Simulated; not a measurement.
## TlBi: Wannier-function calculation

- system: TlBi (P6₃/mmc, 4 atoms in the cell)
- method: DFT, PBE, plane waves, PAW

The structure was built on a prototype by a generator. The geometry comes from this level: r2SCAN.

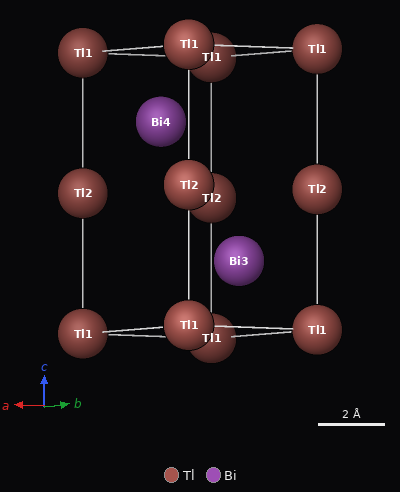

Fig. 1: The structure (spheres-only view of the cell of the calculation, seen at an oblique angle; atoms are numbered from 1 in the order of the input). An atom can appear more than once, as a periodic image.

Input:
```yaml
crystal:
  lattice:
    - [4.1756547681, 0.0, 0.0]
    - [-2.087827384, 3.6162231066, 0.0]
    - [0.0, 0.0, 8.5852252948]
  atoms:
    - { symbol: Tl, position: [0.0, 0.0, 0.0] }
    - { symbol: Tl, position: [0.0, 0.0, 0.5] }
    - { symbol: Bi, position: [0.3333333333, 0.6666666667, 0.25] }
    - { symbol: Bi, position: [0.6666666667, 0.3333333333, 0.75] }
kpoints:
  mp_grid: { grid: [6, 6, 2] }
  band_path:
    path:
      - [[0.0, 0.0, 0.0], [0.5, 4.708191016348e-17, 0.0], [0.3333333333333, 0.3333333333333, 0.0], [0.0, 0.0, 0.0], [0.0, 0.0, 0.5], [0.5, 4.708191016348e-17, 0.5], [0.3333333333333, 0.3333333333333, 0.5], [0.0, 0.0, 0.5]]
      - [[0.5, 4.708191016348e-17, 0.5], [0.5, 4.708191016348e-17, 0.0]]
      - [[0.3333333333333, 0.3333333333333, 0.5], [0.3333333333333, 0.3333333333333, 0.0]]
    npoints: 10
hamiltonian:
  xc: pbe
scf:
  occupations: { method: fermi_dirac, width: 0.02 }
  n_extra_bands: 6
output:
  forces: false
  stress: false
  eigenvalues: true
  wannier:
    kmesh: [6, 6, 2]
    projections: [{ species: Bi, l: p, shell: 6 }]
    minimise: true
    write_hr: true
    conv_tol: 1.0e-08
    max_iter: 3
```

Launch command:
```bash
dft run input.yaml --threads 4 --pin off --max-ram 3686MiB --backend cpu --events-out ev --progress --plain --runs-dir out
```

Output:
```
Error: invalid value for `output.wannier.max_iter`: must be ≥ 5; got 3
```

What the run reported:

- outcome: refused by the program
- space group (tolerance 0.01 Å): P6₃/mmc (194)
- hardware: 4 threads of Arm Neoverse V1, 24 GiB of memory available, shared host

Diagnosis:

Some settings of this run were drawn to be unusual or wrong. The program refused the input: “invalid value for `output.wannier.max_iter`: must be ≥ 5; got 3”

The run behind this (4 atoms in its input) lasted 0.06 s of wall time on 4 threads of Arm Neoverse V1. The machine was shared, and the program was a development build.
